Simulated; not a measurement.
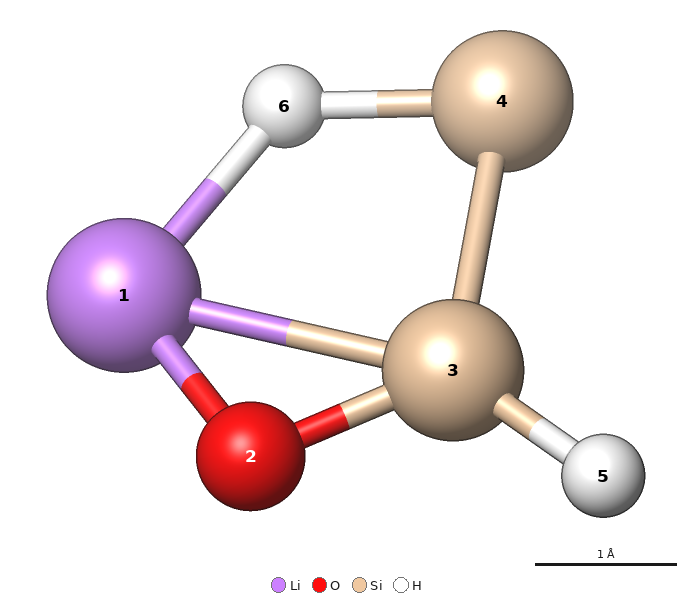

Charge 0, doublet. The geometry was computed by an optimisation with PBE0-D4/def2-TZVP. No frequency run is at hand to confirm it as a minimum.

Give the bond lengths.

```
   bond  length (Å)
 Li1–O2       1.752
Li1–Si3       2.550
 Li1–H6       1.889
 O2–Si3       1.573
Si3–Si4       2.304
 Si3–H5       1.499
 Si4–H6       1.580
```

The PBE0-D4/def2-TZVP run behind this (6 atoms in its input) took 25 s (wall time) on 2 threads of Arm Neoverse V2. The host was shared, and the program was a development build.
